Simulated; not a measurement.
# F3H3NOTa: molecular dynamics

The plan is to follow the molecule's vibrations and see whether its bonds hold. The start is relaxed first. Runs: 166 steps of 0.25 fs at constant energy, with velocities drawn for 1000 K; 166 steps of 0.5 fs at constant energy, with velocities drawn for 300 K; 40 steps of 2 fs at constant energy, with velocities drawn for 400 K.

Program: an electronic-structure code. Level of theory: RHF/def2-SVP. These are calculated values, not measurements.

## (1) The starting structure

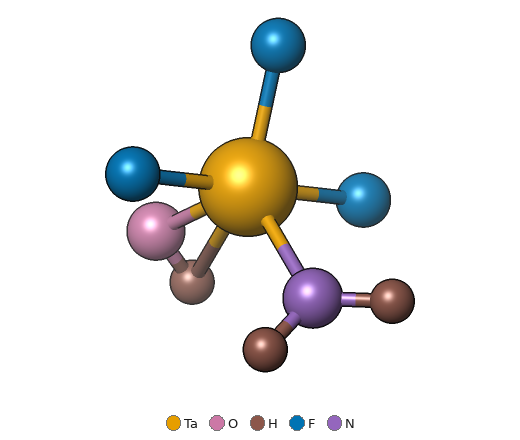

Start, viewed from a free direction; tantalum amber, oxygen pink, hydrogen brown, fluorine blue, nitrogen purple.

Coordinates:

```xyz
9

Ta    0.0000    0.0000    0.0000
O     2.0200    0.0000    0.0000
H     2.3571   -0.5308    0.7903
F     0.0000    0.0000    1.9300
F     0.0000    0.0000   -1.9300
F    -0.9650    1.6714    0.0000
N    -1.0800   -1.8706    0.0000
H    -1.8056   -2.0636    0.7482
H    -0.8844   -2.5955   -0.7482
```

## (2) Preparing the start

File input.yaml:

```yaml
crystal:
  periodic: [false, false, false]
  atoms:
    - { symbol: Ta, position_ang: [0.0, 0.0, 0.0] }
    - { symbol: O, position_ang: [2.02, 0.0, 0.0] }
    - { symbol: H, position_ang: [2.3571, -0.5308, 0.7903] }
    - { symbol: F, position_ang: [0.0, 0.0, 1.93] }
    - { symbol: F, position_ang: [0.0, 0.0, -1.93] }
    - { symbol: F, position_ang: [-0.965, 1.6714, 0.0] }
    - { symbol: "N", position_ang: [-1.08, -1.8706, 0.0] }
    - { symbol: H, position_ang: [-1.8056, -2.0636, 0.7482] }
    - { symbol: H, position_ang: [-0.8844, -2.5955, -0.7482] }
basis:
  gaussian: { orbitals: def2-SVP }
hamiltonian:
  xc: hf
relax:
  f_tol: 0.02
  max_steps: 40
```

Command:

```
> dft run input.yaml --threads 2 --pin off --max-ram 3072MiB --backend cpu --events-out ev --progress --plain --runs-dir out
```

The program printed, shortened:

```text
Warning: RAYON_NUM_THREADS=2 ignored (pool sized by the plan → 2); use --threads N
[...]
Functional definition: HF
[...]
1229 factors; integrals over basis functions are off by at most 3.0e-4 eV
[...]
mean field -13215.36974191 eV, -485.6558803158 hartree, gradient 1.8e-5 eV, S^2 0.000000; 0 other end points of the search recorded, 0 dependent functions left out
[...]
reference -13215.36974191 eV, -485.6558803158 hartree; 29, 29 occupied and 88, 88 virtual orbitals, 1229 factors
relax step   1: F+E_penalty+E_count = -13215.36974191 eV  Δ(F+E_penalty+E_count) = +0.000e0 eV  max|allowed force component| = 2.625e0 eV/Å  Δτ_max = 0.0000 Å  (40 SCF iters, accepted)
[...]
relax step   3: F+E_penalty+E_count = -13216.62888853 eV  Δ(F+E_penalty+E_count) = -2.209e-1 eV  max|allowed force component| = 1.477e0 eV/Å  Δτ_max = 0.1949 Å  (43 SCF iters, accepted)
[...]
relax step   5: F+E_penalty+E_count = -13216.76901992 eV  Δ(F+E_penalty+E_count) = -7.445e-2 eV  max|allowed force component| = 2.664e-1 eV/Å  Δτ_max = 0.2000 Å  (38 SCF iters, accepted)
[...]
relax step   7: F+E_penalty+E_count = -13216.79749402 eV  Δ(F+E_penalty+E_count) = -2.080e-2 eV  max|allowed force component| = 1.286e-1 eV/Å  Δτ_max = 0.2000 Å  (39 SCF iters, accepted)
[...]
relax step   9: F+E_penalty+E_count = -13216.79654126 eV  Δ(F+E_penalty+E_count) = +5.633e-3 eV  max|allowed force component| = 6.293e-1 eV/Å  Δτ_max = 0.0434 Å  (38 SCF iters, rejected (line search))
[...]
relax step  10: F+E_penalty+E_count = -13216.80282894 eV  Δ(F+E_penalty+E_count) = -6.542e-4 eV  max|allowed force component| = 3.003e-2 eV/Å  Δτ_max = 0.0217 Å  (40 SCF iters, accepted)
[...]
relax step  11: F+E_penalty+E_count = -13216.80302712 eV  Δ(F+E_penalty+E_count) = -1.982e-4 eV  max|allowed force component| = 1.812e-2 eV/Å  Δτ_max = 0.0353 Å  (39 SCF iters, accepted)
1229 factors; integrals over basis functions are off by at most 2.9e-4 eV
[...]
mean field -13216.80302712 eV, -485.7085525760 hartree, gradient 1.6e-5 eV, S^2 0.000000; 1 other end points of the search recorded, 0 dependent functions left out
[...]
reference -13216.80302712 eV, -485.7085525760 hartree; 29, 29 occupied and 88, 88 virtual orbitals, 1229 factors
Total energy: -13216.80302712 eV, -485.7085525760 hartree
Atom 0 at    -0.025996    -0.044946     0.066718 Å, force     0.010346     0.006072     0.001424 eV/Å
Atom 1 at     1.815753    -0.107626     0.317974 Å, force    -0.009390     0.012325    -0.001209 eV/Å
Atom 2 at     2.683911    -0.443501     0.460987 Å, force     0.007232    -0.000403    -0.000557 eV/Å
Atom 3 at    -0.457534    -0.042750     1.911079 Å, force    -0.000433     0.000141     0.004102 eV/Å
Atom 4 at     0.044006    -0.183050    -1.820955 Å, force     0.002063    -0.000714    -0.003101 eV/Å
Atom 5 at    -0.855237     1.634884    -0.107742 Å, force     0.006831    -0.011397     0.001516 eV/Å
Atom 6 at    -0.991710    -1.750966     0.001678 Å, force    -0.018120    -0.006555    -0.001916 eV/Å
Atom 7 at    -1.395984    -2.194450     0.806512 Å, force    -0.000025     0.000521     0.003439 eV/Å
Atom 8 at    -1.175108    -2.256694    -0.845951 Å, force     0.001495     0.000009    -0.003698 eV/Å
Dipole moment:     0.393405    -0.680076     0.083388 e Å
```

Wall time 46 s (2 threads of Intel Xeon Platinum 8259CL at 2.50GHz (Skylake/Cascade Lake), shared host); peak memory 0.28 GiB.

The steps of the relaxation:

| step | energy from step 1 (eV) | largest force component (eV/Å) |
| --- | --- | --- |
| 1 | 0.0000 | 2.6249 |
| 2 | -1.0383 | 2.6781 |
| 3 | -1.2591 | 1.4770 |
| 4 | -1.3248 | 0.6090 |
| 5 | -1.3993 | 0.2664 |
| 6 | -1.4069 | 0.2333 |
| 7 | -1.4278 | 0.1286 |
| 8 | -1.4324 | 0.0940 |
| 9x | -1.4268 | 0.6293 |
| 10 | -1.4331 | 0.0300 |
| 11 | -1.4333 | 0.0181 |

Step 1 is the start. 1 step was tried and not accepted (9; marked x where the table lists them).

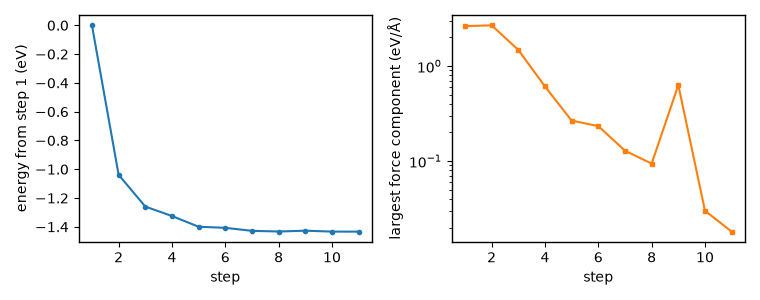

Energy and largest force along the relaxation.

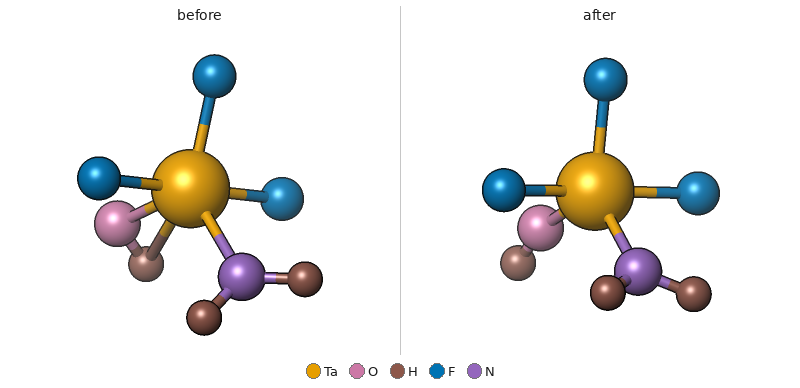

The structure before (left) and after (right), drawn at the same scale.

After: Bond lengths: Ta1–O2 1.860 Å, O2–H3 0.942 Å, Ta1–F4 1.894 Å, Ta1–F5 1.894 Å, Ta1–F6 1.881 Å, Ta1–N7 1.961 Å, N7–H8 1.004 Å, N7–H9 1.004 Å. Angles: Ta1–O2–H3 161.0°, O2–Ta1–F4 95.4°, O2–Ta1–F5 95.5°, O2–Ta1–F6 118.6°, O2–Ta1–N7 117.6°, F4–Ta1–F5 168.2°, F4–Ta1–F6 89.4°, F4–Ta1–N7 85.5°, F5–Ta1–F6 89.4°, F5–Ta1–N7 85.5°, F6–Ta1–N7 123.8°, Ta1–N7–H8 123.8°, Ta1–N7–H9 123.8°, H8–N7–H9 112.4°.

## (3) Run 1

166 steps of 0.25 fs at constant energy, with velocities drawn for 1000 K, from the relaxed start. H is given a mass of 3.016 u.

File input.yaml:

```yaml
crystal:
  periodic: [false, false, false]
  atoms:
    - { symbol: Ta, position_ang: [-0.025996, -0.044946, 0.066718] }
    - { symbol: O, position_ang: [1.815753, -0.107626, 0.317974] }
    - { symbol: H, position_ang: [2.683911, -0.443501, 0.460987] }
    - { symbol: F, position_ang: [-0.457534, -0.04275, 1.911079] }
    - { symbol: F, position_ang: [0.044006, -0.18305, -1.820955] }
    - { symbol: F, position_ang: [-0.855237, 1.634884, -0.107742] }
    - { symbol: "N", position_ang: [-0.99171, -1.750966, 0.001678] }
    - { symbol: H, position_ang: [-1.395984, -2.19445, 0.806512] }
    - { symbol: H, position_ang: [-1.175108, -2.256694, -0.845951] }
basis:
  gaussian: { orbitals: def2-SVP }
hamiltonian:
  xc: hf
md:
  timestep: 0.25
  n_steps: 166
  ensemble: nve
  temperature: 1000.0
  initial_velocities: maxwell_boltzmann
  seed: 938498
  masses: [{ species: H, mass: 3.016 }]
```

Command:

```
> dft run input.yaml --threads 2 --pin off --max-ram 3072MiB --backend cpu --events-out ev --progress --plain --runs-dir out
```

The program printed, shortened:

```text
Warning: RAYON_NUM_THREADS=2 ignored (pool sized by the plan → 2); use --threads N
[...]
[... 1 set-up line as earlier in the session ...]
[...]
1225 factors; integrals over basis functions are off by at most 3.5e-4 eV
[...]
mean field -13216.80303703 eV, -485.7085529402 hartree, gradient 7.3e-6 eV, S^2 0.000000; 0 other end points of the search recorded, 0 dependent functions left out
[...]
reference -13216.80303703 eV, -485.7085529402 hartree; 29, 29 occupied and 88, 88 virtual orbitals, 1225 factors
md step     0: t =     0.00 fs  T =  1000.0 K  F+E_penalty+E_count = -13216.80303703 eV  E_kin = 0.904820 eV  conserved = -13215.89821704 eV  (43 SCF iters)
[...]
md step    20: t =     5.00 fs  T =   792.6 K  F+E_penalty+E_count = -13216.61523131 eV  E_kin = 0.717169 eV  conserved = -13215.89806190 eV  (41 SCF iters)
[...]
md step    40: t =    10.00 fs  T =   423.6 K  F+E_penalty+E_count = -13216.28109375 eV  E_kin = 0.383287 eV  conserved = -13215.89780637 eV  (41 SCF iters)
[...]
md step    60: t =    15.00 fs  T =   352.4 K  F+E_penalty+E_count = -13216.21678000 eV  E_kin = 0.318849 eV  conserved = -13215.89793083 eV  (41 SCF iters)
[...]
md step    80: t =    20.00 fs  T =   416.2 K  F+E_penalty+E_count = -13216.27460227 eV  E_kin = 0.376560 eV  conserved = -13215.89804207 eV  (41 SCF iters)
md step    81: t =    20.25 fs  T =   418.4 K  F+E_penalty+E_count = -13216.27664486 eV  E_kin = 0.378612 eV  conserved = -13215.89803303 eV  (41 SCF iters)
md step    82: t =    20.50 fs  T =   419.5 K  F+E_penalty+E_count = -13216.27762501 eV  E_kin = 0.379604 eV  conserved = -13215.89802114 eV  (41 SCF iters)
```

## (4) The log goes on: dynamics from the start

Output, continued, shortened:

```text
md step    83: t =    20.75 fs  T =   419.7 K  F+E_penalty+E_count = -13216.27772572 eV  E_kin = 0.379719 eV  conserved = -13215.89800701 eV  (41 SCF iters)
[...]
md step   104: t =    26.00 fs  T =   533.8 K  F+E_penalty+E_count = -13216.38110539 eV  E_kin = 0.483031 eV  conserved = -13215.89807467 eV  (40 SCF iters)
[...]
md step   125: t =    31.25 fs  T =   455.9 K  F+E_penalty+E_count = -13216.31050071 eV  E_kin = 0.412476 eV  conserved = -13215.89802505 eV  (41 SCF iters)
[...]
md step   146: t =    36.50 fs  T =   282.3 K  F+E_penalty+E_count = -13216.15335513 eV  E_kin = 0.255439 eV  conserved = -13215.89791565 eV  (40 SCF iters)
[...]
md step   165: t =    41.25 fs  T =   407.2 K  F+E_penalty+E_count = -13216.26644137 eV  E_kin = 0.368441 eV  conserved = -13215.89800010 eV  (41 SCF iters)
[...]
Total energy: -13216.27618666 eV, -485.6891915459 hartree
Atom 0 at    -0.015423    -0.054021     0.083682 Å, force     1.451959    -2.429995     0.242463 eV/Å
Atom 1 at     1.875674    -0.110415     0.308383 Å, force    -2.428177     0.716489    -1.745833 eV/Å
Atom 2 at     2.480948    -0.388406     0.924919 Å, force     1.884902    -0.749046     1.662896 eV/Å
Atom 3 at    -0.404599     0.096317     1.931022 Å, force    -0.083554    -0.344183     0.039026 eV/Å
Atom 4 at    -0.144991    -0.122144    -1.774118 Å, force     0.731452    -0.078185    -1.358103 eV/Å
Atom 5 at    -0.834733     1.513431    -0.208155 Å, force    -1.471319     3.199074     0.148707 eV/Å
Atom 6 at    -0.989411    -1.740520    -0.157664 Å, force    -0.531751    -1.023861     0.369446 eV/Å
Atom 7 at    -1.314615    -2.386505     0.538870 Å, force     0.080006     0.181652     0.361312 eV/Å
Atom 8 at    -1.288448    -2.103573    -1.057255 Å, force     0.366483     0.528056     0.280084 eV/Å
Dipole moment:     0.241613    -0.639374     0.283423 e Å
```

Wall time 10 min (2 threads of Intel Xeon Platinum 8259CL at 2.50GHz (Skylake/Cascade Lake), shared host); peak memory 0.28 GiB.

## (5) The trajectory

The trajectory, every 9 steps (energies from step 0):

| time (fs) | T (K) | potential energy change (meV/atom) | total energy change (meV/atom) |
| --- | --- | --- | --- |
| 0.0 | 1000 | 0.0 | 0.00 |
| 2.2 | 875 | 12.6 | 0.04 |
| 4.5 | 798 | 20.3 | 0.03 |
| 6.8 | 708 | 29.4 | 0.01 |
| 9.0 | 487 | 51.6 | 0.04 |
| 11.2 | 407 | 59.7 | 0.04 |
| 13.5 | 417 | 58.6 | 0.01 |
| 15.8 | 322 | 68.2 | 0.04 |
| 18.0 | 353 | 65.0 | 0.03 |
| 20.2 | 418 | 58.5 | 0.02 |
| 22.5 | 416 | 58.7 | 0.04 |
| 24.8 | 482 | 52.1 | 0.03 |
| 27.0 | 547 | 45.6 | 0.01 |
| 29.2 | 494 | 50.9 | 0.03 |
| 31.5 | 452 | 55.1 | 0.02 |
| 33.8 | 386 | 61.7 | 0.02 |
| 36.0 | 293 | 71.1 | 0.03 |
| 38.2 | 296 | 70.9 | 0.03 |
| 40.5 | 377 | 62.7 | 0.02 |
| 41.5 | 418 | 58.5 | 0.02 |

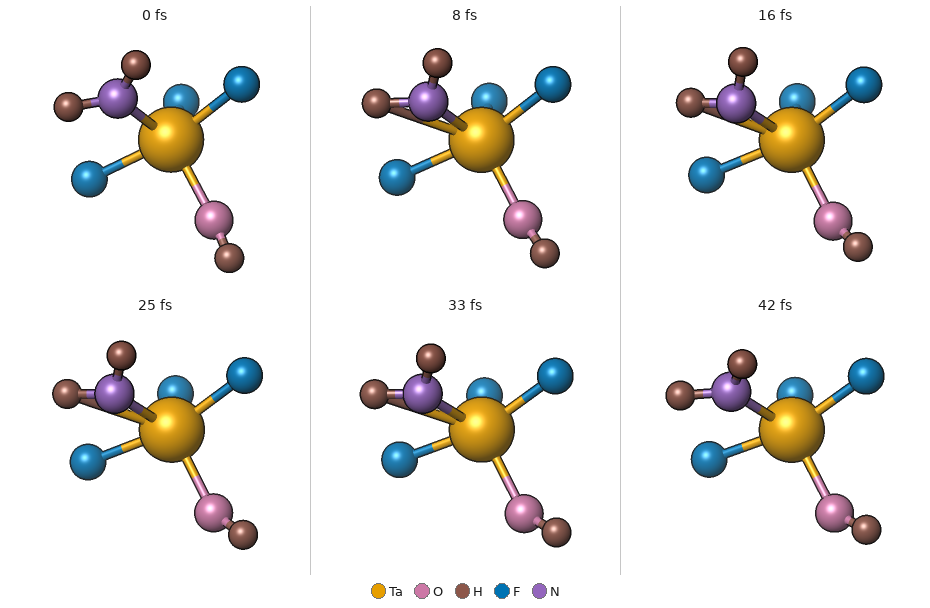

Six frames of the run, seen from a free direction. Sticks join atoms within a bonding distance in each frame.

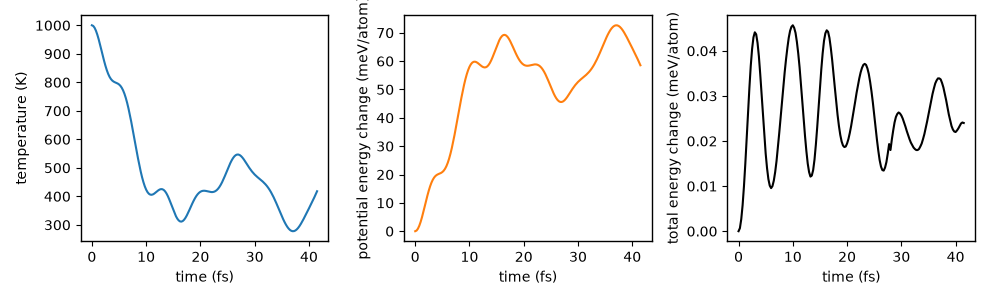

Time series of the run, each on its own scale.

## (6) Frames from the trajectory

Extended XYZ, with forces in eV/Å:

```xyz
9
time_fs=5.2 T=788 dE=0.1921
Ta   -0.019   -0.055    0.075   -1.579    2.279   -1.143
O     1.803   -0.100    0.302   -0.022    0.188   -0.029
H     2.631   -0.441    0.552    0.825   -0.310    0.193
F    -0.453   -0.023    1.919    0.071    0.001   -0.189
F     0.010   -0.174   -1.848    0.027    0.013    0.923
F    -0.887    1.686   -0.147    0.890   -1.753    0.340
N    -0.946   -1.761   -0.007   -1.226   -0.888    1.163
H    -1.480   -2.240    0.739    0.940    0.749   -0.791
H    -1.247   -2.098   -0.895    0.074   -0.280   -0.467
9
time_fs=10.5 T=409 dE=0.5350
Ta   -0.013   -0.062    0.082   -2.699    3.080   -1.855
O     1.794   -0.091    0.288    2.963   -0.907    1.065
H     2.628   -0.455    0.648   -1.555    0.719   -0.776
F    -0.447   -0.003    1.925    0.117    0.012   -0.277
F    -0.023   -0.164   -1.863    0.092    0.001    1.391
F    -0.907    1.714   -0.181    1.286   -2.512    0.593
N    -0.919   -1.782   -0.004   -0.601    0.270   -3.124
H    -1.504   -2.240    0.630   -0.580   -0.687    1.439
H    -1.304   -1.963   -0.964    0.976    0.024    1.545
9
time_fs=15.5 T=330 dE=0.6065
Ta   -0.012   -0.065    0.086   -2.038    2.961   -1.959
O     1.820   -0.091    0.286   -1.700    0.796   -0.906
H     2.550   -0.433    0.700    2.299   -0.990    1.122
F    -0.440    0.016    1.927    0.100   -0.038   -0.318
F    -0.054   -0.155   -1.860    0.179   -0.011    1.442
F    -0.910    1.709   -0.206    1.321   -2.604    0.744
N    -0.907   -1.802   -0.039   -0.635    0.269    1.389
H    -1.544   -2.270    0.606    0.805    0.315   -0.144
H    -1.295   -1.839   -0.942   -0.330   -0.697   -1.369
9
time_fs=20.8 T=420 dE=0.5253
Ta   -0.014   -0.064    0.088   -1.250    2.074   -1.620
O     1.837   -0.087    0.279    1.473   -0.865    1.255
H     2.578   -0.454    0.803   -1.355    0.722   -1.110
F    -0.431    0.036    1.926    0.024   -0.070   -0.113
F    -0.083   -0.146   -1.838    0.285   -0.041    0.836
F    -0.895    1.669   -0.222    0.972   -1.906    0.778
N    -0.906   -1.816   -0.062   -0.677    0.874   -0.012
H    -1.532   -2.287    0.583    0.502    0.137   -0.218
H    -1.300   -1.763   -0.996    0.026   -0.925    0.204
9
time_fs=26.0 T=534 dE=0.4219
Ta   -0.017   -0.060    0.087    0.392    0.447   -0.738
O     1.867   -0.092    0.285   -1.018    0.039   -0.109
H     2.540   -0.438    0.843    0.321   -0.107    0.109
F    -0.422    0.055    1.922   -0.076   -0.114    0.123
F    -0.109   -0.137   -1.804    0.409   -0.105   -0.205
F    -0.868    1.604   -0.227    0.158   -0.272    0.645
N    -0.916   -1.813   -0.085   -0.018    1.705   -1.752
H    -1.486   -2.299    0.552   -0.507   -0.641    0.670
H    -1.306   -1.769   -1.045    0.338   -0.952    1.258
9
time_fs=31.0 T=460 dE=0.4890
Ta   -0.019   -0.055    0.086    1.989   -1.474    0.252
O     1.882   -0.097    0.291   -1.569    0.253   -0.506
H     2.520   -0.426    0.885    0.638   -0.266    0.429
F    -0.414    0.071    1.921   -0.168   -0.191    0.349
F    -0.128   -0.130   -1.775    0.519   -0.167   -1.309
F    -0.840    1.538   -0.224   -1.044    2.158    0.329
N    -0.927   -1.784   -0.126   -0.513   -0.277    2.936
H    -1.463   -2.344    0.555    0.832    0.675   -0.794
H    -1.296   -1.850   -1.023   -0.684   -0.712   -1.686
9
time_fs=36.2 T=287 dE=0.6453
Ta   -0.019   -0.052    0.084    2.576   -3.071    0.849
O     1.878   -0.100    0.293    0.703   -0.708    1.396
H     2.536   -0.428    0.947   -1.343    0.724   -1.481
F    -0.408    0.085    1.923   -0.173   -0.244    0.385
F    -0.141   -0.125   -1.762    0.628   -0.174   -1.926
F    -0.824    1.499   -0.217   -1.980    4.092    0.038
N    -0.950   -1.757   -0.134   -0.990   -0.542   -1.476
H    -1.388   -2.354    0.518   -0.184   -0.426    0.880
H    -1.317   -1.988   -1.079    0.763    0.349    1.336
9
time_fs=41.5 T=418 dE=0.5269
Ta   -0.015   -0.054    0.084    1.452   -2.430    0.242
O     1.876   -0.110    0.308   -2.428    0.717   -1.746
H     2.481   -0.388    0.925    1.885   -0.749    1.663
F    -0.405    0.096    1.931   -0.084   -0.344    0.039
F    -0.145   -0.122   -1.774    0.732   -0.078   -1.358
F    -0.835    1.513   -0.208   -1.471    3.199    0.149
N    -0.989   -1.740   -0.158   -0.532   -1.024    0.369
H    -1.315   -2.386    0.539    0.080    0.182    0.361
H    -1.288   -2.104   -1.057    0.366    0.528    0.280
```

On run 1: The temperature starts at 1000 K and averages 417 K in the second half, where it ranges from 278 to 547 K. About half is expected from a start at a minimum: kinetic energy passes into potential energy until both shares match. The total energy strays from its start by at most 0.05 meV/atom, under 0.1 % of the mean kinetic energy, so a step of 0.25 fs is short enough over this time. The bonding pattern survives the run.

## (7) Run 2

166 steps of 0.5 fs at constant energy, with velocities drawn for 300 K, starting from the last frame of an earlier run, with new velocities.

File input.yaml:

```yaml
crystal:
  periodic: [false, false, false]
  atoms:
    - { symbol: Ta, position_ang: [-0.015423, -0.054021, 0.083682] }
    - { symbol: O, position_ang: [1.875674, -0.110415, 0.308383] }
    - { symbol: H, position_ang: [2.480948, -0.388406, 0.924919] }
    - { symbol: F, position_ang: [-0.404599, 0.096317, 1.931022] }
    - { symbol: F, position_ang: [-0.144991, -0.122144, -1.774118] }
    - { symbol: F, position_ang: [-0.834733, 1.513431, -0.208155] }
    - { symbol: "N", position_ang: [-0.989411, -1.74052, -0.157664] }
    - { symbol: H, position_ang: [-1.314615, -2.386505, 0.53887] }
    - { symbol: H, position_ang: [-1.288448, -2.103573, -1.057255] }
basis:
  gaussian: { orbitals: def2-SVP }
hamiltonian:
  xc: hf
md:
  timestep: 0.5
  n_steps: 166
  ensemble: nve
  temperature: 300.0
  initial_velocities: maxwell_boltzmann
  seed: 787329
```

Command:

```
> dft run input.yaml --threads 2 --pin off --max-ram 3072MiB --backend cpu --events-out ev --progress --plain --runs-dir out
```

The program printed, shortened:

```text
Warning: RAYON_NUM_THREADS=2 ignored (pool sized by the plan → 2); use --threads N
[...]
[... 1 set-up line as earlier in the session ...]
[...]
1227 factors; integrals over basis functions are off by at most 3.1e-4 eV
[...]
mean field -13216.27626912 eV, -485.6891945765 hartree, gradient 8.6e-5 eV, S^2 0.000000; 0 other end points of the search recorded, 0 dependent functions left out
[...]
reference -13216.27626912 eV, -485.6891945765 hartree; 29, 29 occupied and 88, 88 virtual orbitals, 1227 factors
md step     0: t =     0.00 fs  T =   300.0 K  F+E_penalty+E_count = -13216.27626912 eV  E_kin = 0.271446 eV  conserved = -13216.00482313 eV  (39 SCF iters)
[...]
md step    20: t =    10.00 fs  T =   373.4 K  F+E_penalty+E_count = -13216.34144286 eV  E_kin = 0.337866 eV  conserved = -13216.00357655 eV  (39 SCF iters)
[...]
md step    40: t =    20.00 fs  T =   359.5 K  F+E_penalty+E_count = -13216.32938833 eV  E_kin = 0.325264 eV  conserved = -13216.00412466 eV  (40 SCF iters)
[...]
md step    60: t =    30.00 fs  T =   471.6 K  F+E_penalty+E_count = -13216.43067023 eV  E_kin = 0.426671 eV  conserved = -13216.00399946 eV  (39 SCF iters)
[...]
md step    80: t =    40.00 fs  T =   656.4 K  F+E_penalty+E_count = -13216.60022568 eV  E_kin = 0.593936 eV  conserved = -13216.00629008 eV  (39 SCF iters)
md step    81: t =    40.50 fs  T =   647.9 K  F+E_penalty+E_count = -13216.59218783 eV  E_kin = 0.586234 eV  conserved = -13216.00595373 eV  (39 SCF iters)
md step    82: t =    41.00 fs  T =   612.2 K  F+E_penalty+E_count = -13216.55876707 eV  E_kin = 0.553918 eV  conserved = -13216.00484871 eV  (39 SCF iters)
```

[end of part 1 of 2]
